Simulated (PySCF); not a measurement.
## BP₂H₅: geometry relaxation

BP₂H₅, computed with PBE0-D3(BJ)/def2-SVP geometry optimisation, gas phase (PySCF 2.14.0).

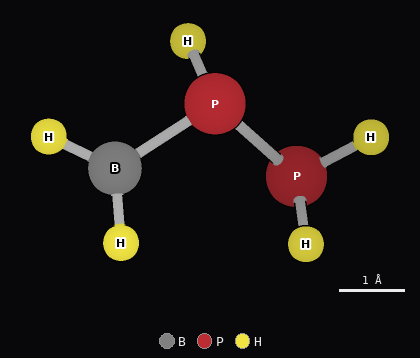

*The input geometry (ball-and-stick view, seen at a tilt).*

Bond lengths as drawn: B–H 1.14 to 1.20 Å, B–P 1.86 Å, H–P 1.38 to 1.40 Å and P–P 2.18 Å.

### Input file
```
{"job": {"xc": "PBE0", "basis": "def2-SVP", "d3": "d3bj", "grid": 1, "shake": 0.01, "kind": "geom"}, "charge": 0, "multiplicity": 1}
B      1.523220     0.249460    -0.176670
P      0.088430    -0.402540     0.805250
P     -1.660450    -0.174150    -0.468140
H      1.438540     1.336910    -0.669950
H      2.523660    -0.292600    -0.192420
H      0.254070    -1.762610     0.658030
H     -1.570660     1.219780    -0.440360
H     -2.541670    -0.193390     0.587280
```

The first line tells a small driver script what to run in PySCF; the rest is the geometry in Å.

Machine: 1 CPU thread, shared host.

Launch command:
```bash
OMP_NUM_THREADS=1 python <driver script> task.json out
```

### Log
```
step   0  E = -709.99780861  max force = 0.032297
step   1  E = -710.00417506  max force = 0.006196
step   2  E = -710.00456985  max force = 0.001757
step   3  E = -710.00469787  max force = 0.001461
step   4  E = -710.00485740  max force = 0.002568
step   5  E = -710.00512857  max force = 0.001968
step   6  E = -710.00525305  max force = 0.001267
step   7  E = -710.00532167  max force = 0.001366
step   8  E = -710.00534990  max force = 0.001189
step   9  E = -710.00537364  max force = 0.000670
step  10  E = -710.00538400  max force = 0.000315
optimisation converged
```

### Trajectory as extended XYZ (Å, eV, eV/Å), 11 frames, from step=0 to step=10
```
8
Properties=species:S:1:pos:R:3:forces:R:3 step=0 energy=-19320.02444
B     1.5232    0.2495   -0.1767   -1.5002   0.9333   0.0458
P     0.0884   -0.4025    0.8053    0.4219   0.5832   0.2846
P    -1.6604   -0.1741   -0.4681    0.2689  -0.4181  -1.1365
H     1.4385    1.3369   -0.6700   -0.0861   0.2302  -0.1499
H     2.5237   -0.2926   -0.1924    1.6608  -0.9765   0.0815
H     0.2541   -1.7626    0.6580    0.1959  -1.0714   0.0421
H    -1.5707    1.2198   -0.4404    0.0017   0.7316  -0.0909
H    -2.5417   -0.1934    0.5873   -0.9628  -0.0123   0.9234
8
Properties=species:S:1:pos:R:3:forces:R:3 step=1 energy=-19320.19768
B     1.4970    0.2383   -0.1788    0.3186  -0.1656  -0.0460
P     0.0958   -0.5192    0.7670   -0.0036  -0.2712  -0.0442
P    -1.7342   -0.1882   -0.4417   -0.2546   0.1905   0.2922
H     1.3789    1.3315   -0.6703   -0.0402   0.0648  -0.0031
H     2.5794   -0.3193   -0.1700   -0.2197   0.1290   0.0478
H     0.2910   -1.9283    0.6007   -0.0342   0.2476   0.0187
H    -1.5825    1.2422   -0.4224    0.0157  -0.2071  -0.0145
H    -2.6545   -0.1688    0.6758    0.2181   0.0120  -0.2508
8
Properties=species:S:1:pos:R:3:forces:R:3 step=2 energy=-19320.20843
B     1.4992    0.2299   -0.1870    0.0401   0.0353   0.0716
P     0.0949   -0.5337    0.7545    0.0228  -0.0763  -0.0764
P    -1.7475   -0.1930   -0.4327   -0.0557   0.0126   0.0903
H     1.3567    1.3316   -0.6593    0.0085  -0.0033  -0.0273
H     2.5857   -0.2989   -0.1556   -0.0607   0.0161   0.0002
H     0.2841   -1.9325    0.5886   -0.0058   0.0181   0.0067
H    -1.5628    1.2242   -0.4366    0.0135  -0.0152  -0.0253
H    -2.6393   -0.1394    0.6884    0.0374   0.0127  -0.0398
8
Properties=species:S:1:pos:R:3:forces:R:3 step=3 energy=-19320.21191
B     1.4959    0.2372   -0.1803   -0.0663   0.0352   0.0273
P     0.0934   -0.5515    0.7430    0.0027   0.0628  -0.0751
P    -1.7608   -0.2005   -0.4218    0.0417  -0.0661  -0.0027
H     1.3566    1.3377   -0.6590   -0.0166  -0.0218   0.0201
H     2.5792   -0.2866   -0.1425    0.0526  -0.0331   0.0097
H     0.2838   -1.9454    0.5713    0.0244  -0.0492  -0.0133
H    -1.5487    1.2090   -0.4576    0.0133   0.0481  -0.0250
H    -2.6285   -0.1117    0.7074   -0.0519   0.0240   0.0590
8
Properties=species:S:1:pos:R:3:forces:R:3 step=4 energy=-19320.21625
B     1.4920    0.2409   -0.1735   -0.1320   0.0583   0.0222
P     0.0938   -0.5773    0.7232   -0.0192   0.0878  -0.0471
P    -1.7805   -0.2144   -0.4021    0.0929  -0.0994  -0.0543
H     1.3362    1.3454   -0.6372    0.0023  -0.0147   0.0211
H     2.5795   -0.2679   -0.1280    0.1016  -0.0565  -0.0032
H     0.2899   -1.9676    0.5419    0.0224  -0.0701  -0.0169
H    -1.5265    1.1840   -0.5061    0.0088   0.0578  -0.0228
H    -2.6134   -0.0549    0.7421   -0.0768   0.0367   0.1010
8
Properties=species:S:1:pos:R:3:forces:R:3 step=5 energy=-19320.22363
B     1.4779    0.2549   -0.1519   -0.0966   0.0410  -0.0025
P     0.0942   -0.6321    0.6815   -0.0595   0.0478   0.0350
P    -1.8237   -0.2515   -0.3472    0.0848  -0.0784  -0.0644
H     1.3010    1.3762   -0.5623    0.0132   0.0003   0.0220
H     2.5725   -0.2397   -0.1119    0.1012  -0.0438  -0.0250
H     0.3016   -2.0161    0.4694    0.0196  -0.0430  -0.0160
H    -1.4891    1.1032   -0.6384   -0.0143   0.0358  -0.0231
H    -2.5635    0.0933    0.8210   -0.0484   0.0402   0.0740
8
Properties=species:S:1:pos:R:3:forces:R:3 step=6 energy=-19320.22702
B     1.4720    0.2621   -0.1363   -0.0282   0.0048  -0.0115
P     0.0946   -0.6548    0.6691   -0.0444   0.0042   0.0652
P    -1.8415   -0.2714   -0.3164    0.0368  -0.0231  -0.0270
H     1.2891    1.3969   -0.5031    0.0146   0.0075   0.0096
H     2.5691   -0.2354   -0.1231    0.0377  -0.0071  -0.0208
H     0.3075   -2.0358    0.4367    0.0064  -0.0084  -0.0185
H    -1.4876    1.0511   -0.7177   -0.0143   0.0051  -0.0135
H    -2.5323    0.1753    0.8511   -0.0086   0.0169   0.0164
8
Properties=species:S:1:pos:R:3:forces:R:3 step=7 energy=-19320.22888
B     1.4674    0.2662   -0.1222    0.0208  -0.0184  -0.0184
P     0.0944   -0.6686    0.6701   -0.0183  -0.0227   0.0702
P    -1.8507   -0.2855   -0.2927   -0.0043   0.0211   0.0016
H     1.2849    1.4129   -0.4495    0.0073   0.0058  -0.0022
H     2.5646   -0.2367   -0.1438   -0.0132   0.0174  -0.0047
H     0.3090   -2.0463    0.4154    0.0013   0.0130  -0.0206
H    -1.4918    1.0065   -0.7812   -0.0059  -0.0117  -0.0052
H    -2.5070    0.2396    0.8643    0.0123  -0.0044  -0.0207
8
Properties=species:S:1:pos:R:3:forces:R:3 step=8 energy=-19320.22965
B     1.4632    0.2665   -0.1120    0.0311  -0.0146  -0.0199
P     0.0932   -0.6767    0.6787   -0.0032  -0.0296   0.0611
P    -1.8532   -0.2918   -0.2793   -0.0208   0.0302   0.0046
H     1.2815    1.4195   -0.4172    0.0015   0.0019  -0.0076
H     2.5596   -0.2378   -0.1577   -0.0252   0.0185   0.0060
H     0.3084   -2.0505    0.4026    0.0013   0.0155  -0.0180
H    -1.4905    0.9780   -0.8202    0.0009  -0.0121  -0.0022
H    -2.4913    0.2811    0.8653    0.0144  -0.0099  -0.0241
8
Properties=species:S:1:pos:R:3:forces:R:3 step=9 energy=-19320.23030
B     1.4567    0.2645   -0.0996    0.0228   0.0007  -0.0150
P     0.0902   -0.6853    0.6961    0.0096  -0.0232   0.0344
P    -1.8521   -0.2950   -0.2696   -0.0262   0.0213  -0.0004
H     1.2749    1.4216   -0.3898   -0.0043  -0.0028  -0.0083
H     2.5520   -0.2386   -0.1678   -0.0196   0.0074   0.0129
H     0.3072   -2.0526    0.3903    0.0023   0.0095  -0.0094
H    -1.4813    0.9510   -0.8572    0.0068  -0.0062  -0.0005
H    -2.4768    0.3226    0.8579    0.0087  -0.0067  -0.0138
8
Properties=species:S:1:pos:R:3:forces:R:3 step=10 energy=-19320.23058
B     1.4514    0.2620   -0.0919    0.0077   0.0100  -0.0058
P     0.0869   -0.6902    0.7095    0.0099  -0.0095   0.0089
P    -1.8493   -0.2941   -0.2694   -0.0162   0.0057  -0.0047
H     1.2678    1.4187   -0.3832   -0.0049  -0.0042  -0.0044
H     2.5469   -0.2384   -0.1653   -0.0055  -0.0032   0.0103
H     0.3070   -2.0527    0.3849    0.0020   0.0017  -0.0010
H    -1.4684    0.9412   -0.8725    0.0054  -0.0006  -0.0011
H    -2.4714    0.3417    0.8483    0.0016   0.0001  -0.0022
```

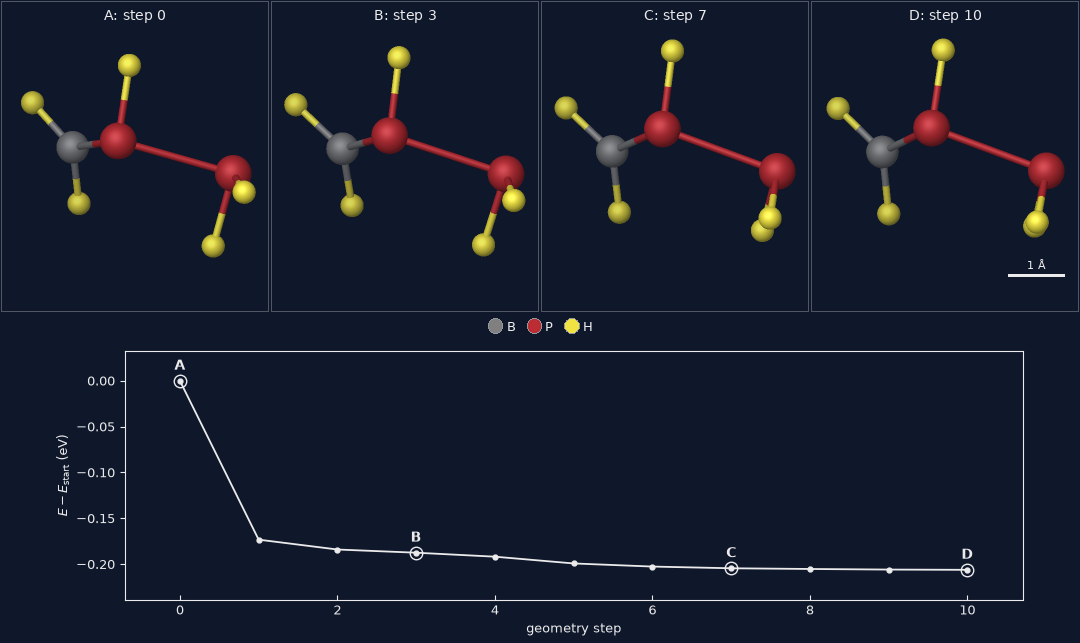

*Frames of the relaxation (ball-and-stick view, seen at a tilt) above the curves, on which the letters mark them (steps are counted from 0).*

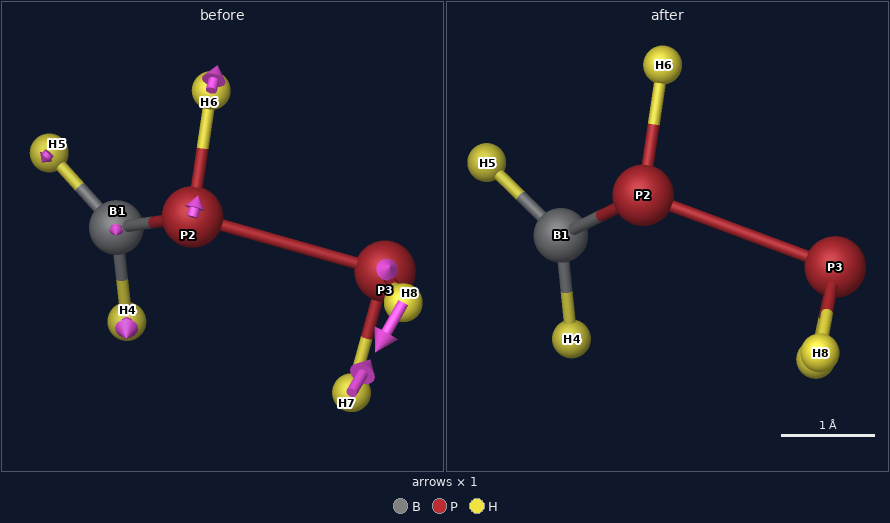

*Before (left) and after (right) the relaxation, at one scale (ball-and-stick view, seen at a tilt). The pink arrows give the displacements, at true length.*

After 10 geometry steps the energy has fallen by 0.206 eV. Largest force component: 1.7 eV/Å at the start, 0.016 eV/Å at the end. H8 moves most after the best rigid fit: 0.62 Å. Largest moves by element: H 0.62 Å, P 0.28 Å, B 0.11 Å. Among the contacts that change: B1–H5 1.138 → 1.207 Å, P3–H8 1.375 → 1.428 Å, P2–H6 1.378 → 1.418 Å, P2–P3 2.175 → 2.205 Å. Among the angles that change: B1–P2–P3 105.9° → 111.3°, B1–P2–H6 101.4° → 106.3°, P3–P2–H6 97.9° → 102.0°. (Atoms are counted from 1 in the order of the input.)

### Results in brief

```tsv
quantity	value
outcome	converged
total energy	−710.005384 hartree
dipole moment	0.55 D
point group	C1
wall time	18 s
peak memory	0.32 GiB
```

Hardware used: one thread of Arm Neoverse V1. The machine was shared with other jobs.
